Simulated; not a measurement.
**Ligand exchange: CH2ClF + AuOH → CH3FO + AuCl**

Species: CH2ClF (chlorofluoromethane) `FCCl`, singlet; AuOH `[OH][Au]`, singlet; CH3FO `OCF`, singlet; AuCl (gold monochloride), singlet. The partners trade Cl for OH: C–Cl and Au–OH bonds give way to C–OH and Au–Cl.

Shapes, held fixed at every level: PBE0-D4/def2-TZVP. Flexible molecules stand in one conformer, not always the lowest. Programs: an electronic-structure code. The zero-point and thermal change to 298 K, harmonic and unscaled (PBE0-D4/def2-TZVP), is +6.6 kJ/mol.

| level | kind | ΔH(298 K) (kJ/mol) | less CCSD(T)/def2-TZVPP | core time (sum over the molecules) |
| --- | --- | --- | --- | --- |
| SPW92/def2-TZVPP | LDA | -126.1 | +7.0 | 5 s |
| PBE-D4/def2-TZVPP | GGA | -117.9 | +15.2 | 8.5 s |
| B3LYP-D4/def2-TZVPP | global hybrid | -131.3 | +1.8 | 12 s |
| r2SCAN0-D4/def2-TZVPP | global hybrid | -144.1 | -11.0 | 14 s |
| wB97M-V/def2-TZVPP | range-separated hybrid | -141.9 | -8.8 | 29 s |
| CCSD/def2-SVP | coupled cluster or CI | -150.9 | -17.8 | – |
| CCSD(T)/def2-TZVPP | coupled cluster or CI | -133.1 | 0.0 | 48 s |

The highest level, CCSD(T)/def2-TZVPP, gives ΔH(298 K) = -133.1 kJ/mol; the levels span -150.9 to -117.9. The column of differences is taken from that level and isn't an error. No measured value is set beside it here. T1 is large for AuOH, AuCl, so single-reference values are less sure there. For atoms past krypton def2 sets carry core potentials with scalar relativity. Correlated rows may include outer-core shells of Au, which these sets cover unevenly. Core time is wall time times threads, on shared x86 and Arm servers, and rough.

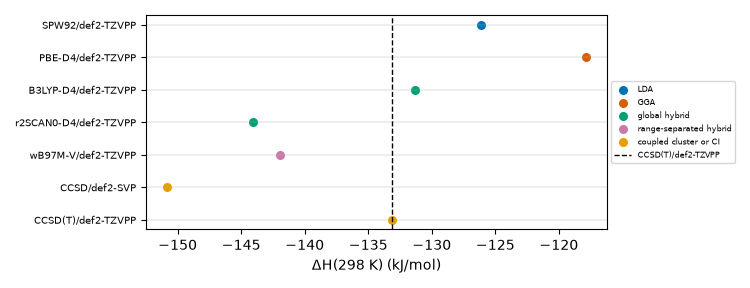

The values of the table, level by level.

Run times: 32 timed runs behind this (inputs of 2 to 6 atoms) needed 0.35 to 24 s of wall time each (median 1.6 s), on 2 to 4 threads of AMD EPYC 7R13 or Arm Neoverse V2 (where recorded). Among them: CCSD(T)/def2-SVP single point (4 runs), 0.35 to 1.7 s each; B3LYP-D4/def2-TZVPP single point (4 runs), 0.8 to 1.9 s each; wB97M-V/def2-TZVPP single point (4 runs), 2.4 to 4.3 s each; PBE0-D4/def2-TZVP vibrational analysis (4 runs), 8.5 to 24 s each. This isn't a like-for-like benchmark. Some hosts were shared with other jobs. The program was a development build.
